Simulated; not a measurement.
# Single-point calculation, with input and output: CCl₂F₂

System: CCl₂F₂ (I4/mmm, 5 atoms in the cell).
Method: DFT PBE, scalar-relativistic, plane waves, PAW, spin-polarised.

The structure was made by swapping elements on the sites of another compound; it need not be a known phase. It belongs to a series of runs on one base structure; here: CaSi2Ni2 type (I4/mmm, No. 139). Figures and captions count atoms from 1; the log counts them from 0 in places.

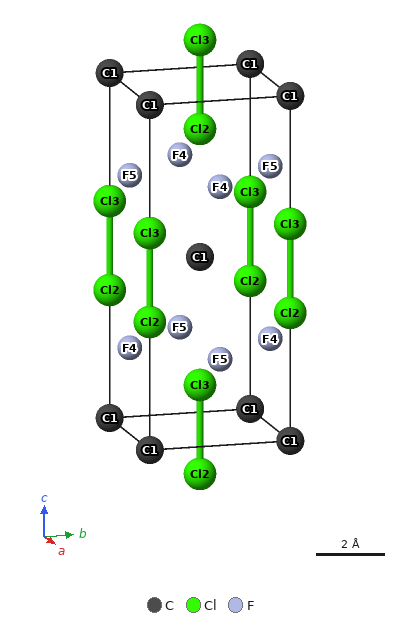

**Figure 1.** The structure (ball-and-stick view of the cell 2 times as large as that of the calculation, set on its symmetry axes, seen slightly off an axis; atoms are numbered from 1 in the order of the input). An atom can appear more than once, as a periodic image.

## The input
```yaml
crystal:
  lattice:
    - [-2.1738976747, 2.1738976747, 5.273623855]
    - [2.1738976747, -2.1738976747, 5.273623855]
    - [2.1738976747, 2.1738976747, -5.273623855]
  atoms:
    - { symbol: C, position: [0.0, 0.0, 0.0], spin: 1.0 }
    - { symbol: Cl, position: [0.3711, 0.3711, 0.0] }
    - { symbol: Cl, position: [0.6289, 0.6289, 0.0] }
    - { symbol: F, position: [0.25, 0.75, 0.5], spin: 1.0 }
    - { symbol: F, position: [0.75, 0.25, 0.5], spin: 1.0 }
basis:
  ecutwfc: 420
kpoints:
  mp_grid: { grid: [6, 6, 6] }
hamiltonian:
  xc: pbe
scf:
  occupations: { method: gaussian, width: 0.1 }
  lower_state_search: "off"
output:
  forces: true
  stress: true
  eigenvalues: true
  populations: true
magnetization:
  spin_polarized: true
```

Machine: 1 thread of Arm Neoverse V2, 24 GiB of memory available, shared host.

Command:
```bash
dft run input.yaml --threads 1 --pin off --max-ram 2560MiB --backend cpu --events-out ev --progress --plain --runs-dir out
```

## The program's output
```
Engine: dft, aarch64-unknown-linux-gnu
Pseudopotentials: kind: paw
Pseudopotential: C, paw, valence charge 4, recommended cutoff 420 eV (normal), C.paw
Pseudopotential: Cl, paw, valence charge 7, recommended cutoff 420 eV (normal), Cl.paw
Pseudopotential: F, paw, valence charge 7, recommended cutoff 420 eV (normal), F.paw
Functional definition: PBE
  parameter kappa = 0.804
  parameter beta = 0.06672455060314922
  exchange = pbe_x(kappa = kappa, mu = beta*pi^2/3)
  correlation = pbe_c(beta = beta)
Crystal: 5 atoms, lattice volume = 99.689 Å³
Basis set: ecut = 420 eV, 1945 PW (Γ), exchange–correlation on 90×90×90 points (8 copies of the dense FFT grid, shifted against one another)
Bands: 23, of which v1, the nominal top of the filled ones, is band 16 counted from 1 (15 counted from 0)
Symmetry: 16 space group operations
Space group: I4/mmm (ITA 139), of the structure as read, at distance tolerance 4.6e-5 Å
Magnetic group: BNS 139.531 (UNI 1191), of the structure as read, at distance tolerance 4.6e-5 Å
k-points: 30 of 216
Non-local potential: C, projectors of the file, l = 0: 2, l = 1: 2, l = 2: 1
Non-local potential: Cl, projectors of the file, l = 0: 2, l = 1: 2, l = 2: 2
Non-local potential: F, projectors of the file, l = 0: 2, l = 1: 2, l = 2: 1
PAW form: soft (Blöchl's): semilocal exchange-correlation on the pseudo side does not see the compensation charge
PAW one-centre angular grid: C, 110 points (default); XC on 64 Gauss nodes
PAW one-centre angular grid: Cl, 110 points (default); XC on 64 Gauss nodes
PAW one-centre angular grid: F, 110 points (default); XC on 64 Gauss nodes
Starting moments: Σ|m| = 3 μB on 3 of 5 sites
Initial wavefunctions: pseudopotential atomic-orbital guess
Functional: x = pbe(κ = 0.804, μ = 0.2195149727645171), c = pbe(β = 0.06672455060314922)
SCF iter   1: F=—  HF=-4013.074533 eV  |F-HF|=—  |Δ(HF+E_count)|=         —  Δρ=8.37e-2 (↑8.37e-2 ↓6.70e-2)  dr2=2.88e1  dr2_m=1.43e0  M=5.490 μB ∫|m|=5.519 μB  β_m=1.00  ethr=3.10e-3  ⟨swp⟩=8.1  Hψ=6589  notcnv=0
preconditioner: auto → Kerker (q_TF=auto, 2.258 Å⁻¹)  [metal: Δε(μ)=0.007 eV  Ē_g=10.918 eV  σ=0.100 eV  W_gap=0.04  n_scr=14 (ndim 8)  ℏωp=21.0 eV  f_vac=0.022  D(μ)=9.44/eV (n_scr^D=114)]
spin=Collinear: Kerker preconditioning applied to the charge; magnetization (m = ρ↑ − ρ↓) channel mixes plain (no charge-response kernel on spin).
SCF iter   2: F=—  HF=-4012.909492 eV  |F-HF|=—  |Δ(HF+E_count)|=   1.65e-1  Δρ=9.49e-2 (↑6.80e-2 ↓9.49e-2)  dr2=1.66e1  dr2_m=3.52e0  M=1.065 μB ∫|m|=1.220 μB  β_m=0.30  ethr=3.10e-3  ⟨swp⟩=2.6  Hψ=3230  notcnv=0  defer=88
SCF iter   3: F=—  HF=-4011.987906 eV  |F-HF|=—  |Δ(HF+E_count)|=   9.22e-1  Δρ=4.32e-2 (↑1.76e-2 ↓4.32e-2)  dr2=1.39e0  dr2_m=7.02e-1  M=2.471 μB ∫|m|=2.534 μB  β_m=0.30  ethr=3.10e-3  ⟨swp⟩=2.2  Hψ=2929  notcnv=0  defer=77
SCF iter   4: F=—  HF=-4011.945776 eV  |F-HF|=—  |Δ(HF+E_count)|=   4.21e-2  Δρ=1.73e-2 (↑1.41e-2 ↓1.73e-2)  dr2=1.17e-1  dr2_m=2.08e-1  M=2.879 μB ∫|m|=2.915 μB  β_m=0.30  ethr=3.10e-3  ⟨swp⟩=2.0  Hψ=1951  notcnv=0  defer=57
SCF iter   5: F=—  HF=-4011.984141 eV  |F-HF|=—  |Δ(HF+E_count)|=   3.84e-2  Δρ=1.57e-2 (↑1.57e-2 ↓4.16e-3)  dr2=2.60e-1  dr2_m=7.33e-2  M=3.135 μB ∫|m|=3.160 μB  β_m=0.30  ethr=3.66e-4  ⟨swp⟩=2.8  Hψ=2385  notcnv=0  defer=64
SCF iter   6: F=—  HF=-4011.987401 eV  |F-HF|=—  |Δ(HF+E_count)|=   3.26e-3  Δρ=1.25e-2 (↑8.49e-3 ↓1.25e-2)  dr2=5.52e-2  dr2_m=9.47e-2  M=2.799 μB ∫|m|=2.828 μB  β_m=0.30  ethr=3.66e-4  ⟨swp⟩=2.4  Hψ=2144  notcnv=0  defer=66
SCF iter   7: F=—  HF=-4012.002997 eV  |F-HF|=—  |Δ(HF+E_count)|=   1.56e-2  Δρ=1.01e-2 (↑1.01e-2 ↓6.21e-3)  dr2=9.36e-2  dr2_m=5.47e-2  M=3.016 μB ∫|m|=3.039 μB  β_m=0.30  ethr=1.72e-4  ⟨swp⟩=1.0  Hψ=1638  notcnv=0  defer=65
Mixer restart at iter 7: flushing history
spin-set hold released at iteration 7 (site moments contracting): the magnetisation degrees of freedom join the quasi-Newton model from the next iteration; the mixer history was flushed
SCF iter   8: F=—  HF=-4012.016710 eV  |F-HF|=—  |Δ(HF+E_count)|=   1.37e-2  Δρ=1.06e-2 (↑8.72e-3 ↓1.06e-2)  dr2=2.06e-1  dr2_m=6.14e-2  M=2.631 μB ∫|m|=2.658 μB  β_m=0.29  ethr=1.72e-4  ⟨swp⟩=1.5  Hψ=1381  notcnv=0  defer=65
SCF iter   9: F=—  HF=-4012.018030 eV  |F-HF|=—  |Δ(HF+E_count)|=   1.32e-3  Δρ=9.50e-3 (↑9.50e-3 ↓3.39e-3)  dr2=1.16e-1  dr2_m=3.26e-2  M=2.990 μB ∫|m|=3.010 μB  β_m=0.10  ethr=1.72e-4  ⟨swp⟩=1.0  Hψ=1742  notcnv=0  defer=64
SCF iter  10: F=—  HF=-4012.021318 eV  |F-HF|=—  |Δ(HF+E_count)|=   3.29e-3  Δρ=5.94e-3 (↑5.94e-3 ↓4.09e-3)  dr2=1.38e-2  dr2_m=2.08e-2  M=2.841 μB ∫|m|=2.862 μB  β_m=0.15  ethr=1.72e-4  ⟨swp⟩=1.0  Hψ=1380  notcnv=0  defer=64
SCF iter  11: F=—  HF=-4012.031305 eV  |F-HF|=—  |Δ(HF+E_count)|=   9.99e-3  Δρ=4.35e-3 (↑4.35e-3 ↓2.54e-3)  dr2=5.72e-3  dr2_m=8.87e-3  M=2.711 μB ∫|m|=2.729 μB  β_m=0.17  ethr=4.31e-5  ⟨swp⟩=2.0  Hψ=2318  notcnv=0  defer=64
SCF iter  12: F=—  HF=-4012.038900 eV  |F-HF|=—  |Δ(HF+E_count)|=   7.59e-3  Δρ=2.64e-3 (↑2.64e-3 ↓1.83e-3)  dr2=4.37e-3  dr2_m=3.74e-3  M=2.568 μB ∫|m|=2.584 μB  β_m=0.40  ethr=1.79e-5  ⟨swp⟩=2.0  Hψ=2227  notcnv=0  defer=64
SCF iter  13: F=—  HF=-4012.042192 eV  |F-HF|=—  |Δ(HF+E_count)|=   3.29e-3  Δρ=2.64e-3 (↑2.64e-3 ↓1.40e-3)  dr2=1.70e-2  dr2_m=2.19e-3  M=2.340 μB ∫|m|=2.354 μB  β_m=0.51  ethr=1.36e-5  ⟨swp⟩=2.1  Hψ=2429  notcnv=0  defer=64  recentre
SCF iter  14: F=—  HF=-4012.042263 eV  |F-HF|=—  |Δ(HF+E_count)|=   7.15e-5  Δρ=8.90e-4 (↑8.90e-4 ↓4.74e-4)  dr2=5.98e-4  dr2_m=3.06e-4  M=2.456 μB ∫|m|=2.470 μB  β_m=0.63  ethr=1.36e-5  ⟨swp⟩=2.0  Hψ=2361  notcnv=0  defer=58
SCF iter  15: F=—  HF=-4012.042587 eV  |F-HF|=—  |Δ(HF+E_count)|=   3.24e-4  Δρ=5.39e-4 (↑5.39e-4 ↓2.63e-4)  dr2=8.81e-4  dr2_m=8.05e-5  M=2.366 μB ∫|m|=2.379 μB  β_m=0.75  ethr=1.87e-6  ⟨swp⟩=2.0  Hψ=2166  notcnv=0  defer=58
SCF iter  16: F=—  HF=-4012.042640 eV  |F-HF|=—  |Δ(HF+E_count)|=   5.28e-5  Δρ=1.32e-4 (↑1.32e-4 ↓1.10e-4)  dr2=2.96e-5  dr2_m=9.03e-6  M=2.379 μB ∫|m|=2.393 μB  β_m=0.88  ethr=1.87e-6  ⟨swp⟩=1.5  Hψ=1352  notcnv=0  defer=58
SCF iter  17: F=—  HF=-4012.042705 eV  |F-HF|=—  |Δ(HF+E_count)|=   6.49e-5  Δρ=1.93e-4 (↑1.93e-4 ↓4.31e-5)  dr2=6.52e-5  dr2_m=9.48e-6  M=2.377 μB ∫|m|=2.391 μB  β_m=0.88  ethr=9.25e-8  ⟨swp⟩=2.2  Hψ=2055  notcnv=0  defer=58
SCF iter  18: F=—  HF=-4012.042711 eV  |F-HF|=—  |Δ(HF+E_count)|=   5.85e-6  Δρ=1.13e-4 (↑1.13e-4 ↓5.11e-5)  dr2=2.00e-5  dr2_m=4.95e-6  M=2.375 μB ∫|m|=2.389 μB  β_m=0.94  ethr=9.25e-8  ⟨swp⟩=1.5  Hψ=1360  notcnv=0  defer=58
SCF iter  19: F=—  HF=-4012.042717 eV  |F-HF|=—  |Δ(HF+E_count)|=   6.01e-6  Δρ=9.01e-5 (↑9.01e-5 ↓2.34e-5)  dr2=4.22e-6  dr2_m=2.18e-6  M=2.368 μB ∫|m|=2.381 μB  β_m=0.97  ethr=6.25e-8  ⟨swp⟩=2.5  Hψ=2233  notcnv=0  defer=58
SCF iter  20: F=—  HF=-4012.042722 eV  |F-HF|=—  |Δ(HF+E_count)|=   5.51e-6  Δρ=5.16e-5 (↑5.16e-5 ↓2.70e-5)  dr2=7.19e-6  dr2_m=8.30e-7  M=2.362 μB ∫|m|=2.375 μB  β_m=0.97  ethr=1.32e-8  ⟨swp⟩=2.5  Hψ=2288  notcnv=0  defer=58
iter 21 did not close the SCF: its close was put off for a magnetic moment that had not settled (scf_convergence_deferred on its scf_iter line)
SCF iter  21: F=-4012.042723 eV  HF=-4012.042723 eV  |F-HF|=6.17e-8  |Δ(HF+E_count)|=   4.27e-7  Δρ=7.82e-6 (↑6.98e-6 ↓7.82e-6)  dr2=9.76e-8  dr2_m=3.75e-8  M=2.361 μB ∫|m|=2.375 μB  β_m=0.98  ethr=3.13e-10  ⟨swp⟩=6.3  Hψ=5933  notcnv=0
SCF iter  22: F=—  HF=-4012.042723 eV  |F-HF|=—  |Δ(HF+E_count)|=   1.61e-7  Δρ=1.80e-5 (↑1.80e-5 ↓8.71e-6)  dr2=9.65e-7  dr2_m=8.55e-8  M=2.360 μB ∫|m|=2.373 μB  β_m=0.99  ethr=3.05e-10  ⟨swp⟩=2.0  Hψ=2297  notcnv=0  recentre
SCF iter  23: F=-4012.042723 eV  HF=-4012.042723 eV  |F-HF|=1.12e-9  |Δ(HF+E_count)|=   1.23e-8  Δρ=8.99e-7 (↑8.99e-7 ↓6.03e-7)  dr2=1.35e-9  dr2_m=3.34e-10  M=2.360 μB ∫|m|=2.373 μB  ethr=3.05e-10  ⟨swp⟩=2.5  Hψ=4782  notcnv=0
SCF 1 converged in 23 iterations: F = -4012.042723 eV  dr2 = 1.35e-9
  greatest PAW one-centre occupation: 0.940 electrons in one spin orbital (limit 2), on the F atom at site 4 (counted from 0), in its partial waves of l = 0
```

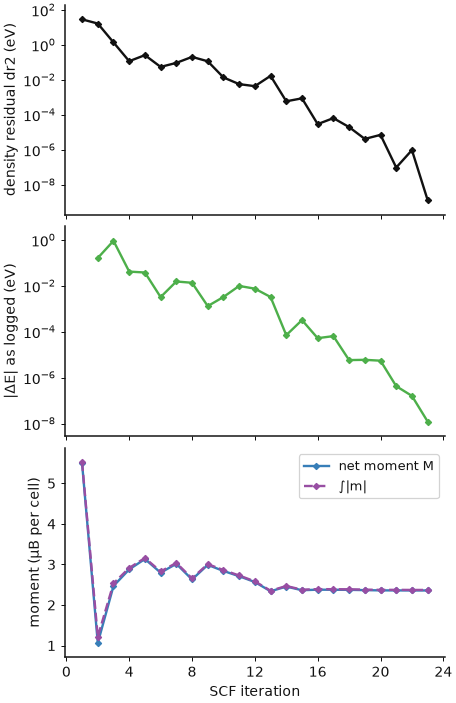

**Figure 2.** Convergence of the self-consistent field: density residual dr2, size of the energy change and magnetic moment against the SCF iteration. The residual falls unevenly and jumps up by a factor of two or more 5 times on the way down. The net moment goes from 5.5 to 2.4 μB per cell, with excursions between 1.1 and 5.5 on the way.

```
SCF converged after 23 iterations
Magnetization: 2.3597 μB (17.1799 up, 14.8201 down)
Absolute magnetization: 2.3729 μB (∫|ρ↑−ρ↓|, with the PAW one-centre terms)
Spin contamination: 0.0688 ħ² per cell (⟨S²⟩ above its minimum at these occupations)
Per-site moments (μB) at R_I (Å): [(1.1908204737775048, 1.3866389721467902), (0.2369013575885576, 1.0400608233229587), (0.23690135758855754, 1.0400608233229587), (0.26663074195437253, 1.0400608233229587), (0.2666307419543725, 1.0400608233229587)]
Free energy (F): -4012.042723 eV
Harris-Foulkes:  -4012.042723 eV  (|F-HF|=1.12e-9)
Internal energy: -4012.004405 eV  (E = F + TS)
E sigma→0 (E₀):  -4012.023564 eV
Entropy (-TS):   -0.038318 eV (-7.664 meV/atom)
Fermi energy:    0.159511 eV
--- Per-component energies (eV) ---
  E_band       = -191.322204
  E_kinetic    = 786.472122
  E_local      = -2040.363726  (includes V_loc(G=0)·N_el)
  E_nonlocal   = 234.449360
  E_hartree    = 720.846014
  E_xc         = -407.614997
  E_vxc        = -488.719180  (∫ρ·V_xc dr)
  E_paw        = -1812.446752  (= ΣΔE_a)
  E_vpaw       = -124.857189  (= ΣTr[D̂ρ^β])
  E_aug_tail   = 0.004199  (compensation charges beyond the density's cutoff)
  E_ewald      = -1493.350625
  E_smearing   = -0.038318  (= −TS)
  E_closure    = -0.000000  (closes the sum)
  Σ components = -4012.042723   (vs F -4012.042723, Δ=0.00e0)
--- Forces (eV/Å), atoms counted from 1 ---
  atom   1  C     -0.00000000     0.00000000    -0.00000000
  atom   2  Cl    -0.00000000     0.00000000     1.11067008
  atom   3  Cl     0.00000000     0.00000000    -1.11067008
  atom   4  F      0.00000000    -0.00000000     0.00000000
  atom   5  F      0.00000000    -0.00000000     0.00000000
  max |Σ_I F_I| component: 2.22e-16 eV/Å
--- Stress (GPa, compression-positive) ---
       -3.132311       0.000000       0.000000
        0.000000      -3.132311      -0.000000
       -0.000000      -0.000000      -4.847892
  P = ⅓ Tr σ = -3.7042 GPa (-37.042 kbar)
--- Band table (eV; the first three rows and the last of 60) ---
  k-point 0 ↑: bands = ["-20.7159", "-20.4101", "-14.3005", "-13.6808", "-8.7337", "-3.5088", "-3.5088", "-3.0617", "-2.6646", "-2.6646", "-2.0477", "-1.8805", "-1.0075", "-1.0075", "-0.6791", "0.2283", "0.2283", "0.3681", "0.6145", "0.6145", "8.8478", "10.0915", "11.9691"]
  k-point 1 ↑: bands = ["-20.6694", "-20.4389", "-14.3324", "-13.6886", "-8.7506", "-3.5797", "-3.4473", "-3.2106", "-2.9717", "-2.3538", "-2.0353", "-1.7458", "-0.8654", "-0.7811", "-0.4933", "0.0177", "0.0257", "0.1706", "0.5362", "0.6007", "9.5583", "10.4575", "11.3234"]
  k-point 2 ↑: bands = ["-20.5735", "-20.4956", "-14.4053", "-13.7059", "-8.7366", "-3.8957", "-3.4604", "-3.4085", "-2.4311", "-2.3821", "-2.2207", "-1.5529", "-0.9725", "-0.6880", "-0.5759", "-0.1454", "-0.0261", "0.2610", "0.5864", "0.6044", "10.5084", "10.7977", "11.0165"]
  k-point 29 ↓: bands = ["-20.2523", "-19.9344", "-14.1679", "-13.1832", "-6.9504", "-3.4197", "-3.4197", "-2.9350", "-1.9844", "-1.9844", "-1.3232", "-1.1674", "-0.2468", "-0.0387", "-0.0387", "0.0780", "0.0780", "1.7512", "1.7512", "2.3677", "9.6155", "10.1523", "11.7940"]
--- Löwdin populations: 5 sites ---
  site symbol       q [e]    m [muB]
     0      C      3.7619     1.2841
     1     Cl      6.7377     0.2683
     2     Cl      6.7377     0.2683
     3      F      7.3419     0.2672
     4      F      7.3419     0.2672
  spilling = 0.002465 (of n_electrons = 32.000000)
```

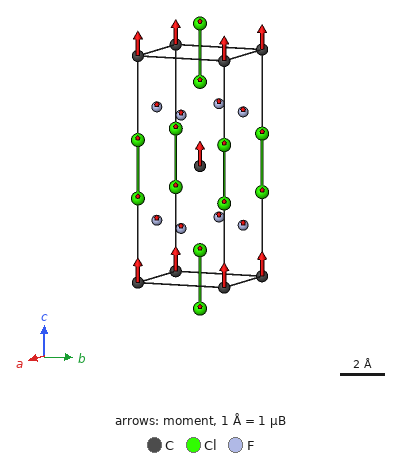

**Figure 3.** Magnetic moments of the sites as red arrows (ball-and-stick view of the cell 2 times as large as that of the calculation, set on its symmetry axes, seen slightly off an axis); small moments hardly show. The run is collinear, so the axis drawn is arbitrary. Site moments: C1 (1.19 μB); F4, F5 (0.27 μB); Cl2, Cl3 (0.24 μB). They are counted near the atoms and needn't add up to the moment of the cell. Atoms are counted from 1 in the order of the input.

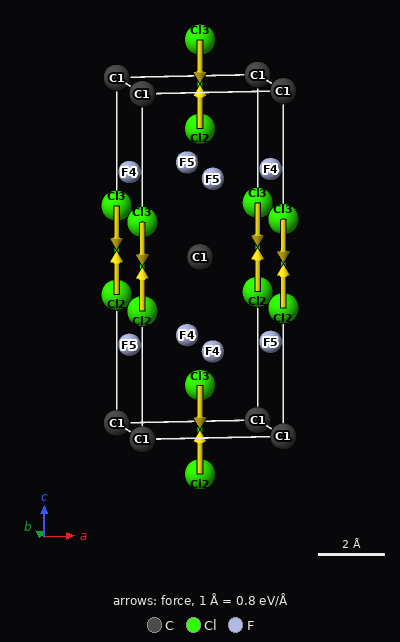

**Figure 4.** Forces on the atoms as yellow arrows (ball-and-stick view of the cell 2 times as large as that of the calculation, set on its symmetry axes, seen slightly off an axis; atoms are numbered from 1 in the order of the input). The largest act on Cl2, Cl3 (1.11 eV/Å). The geometry is not a stationary point of this energy.

## Summary

```tsv
quantity	value
outcome	converged
space group (tolerance 0.01 Å)	I4/mmm (139)
electrons treated	32
free energy	−4012.0427 eV
Fermi energy	0.160 eV
gap on the k-point mesh	none (metallic)
net moment of the cell	2.36 μB
integrated absolute moment	2.37 μB
pressure	−3.70 GPa
largest force (length of the vector)	1.111 eV/Å
wall time	18 s
peak memory	0.44 GiB
```
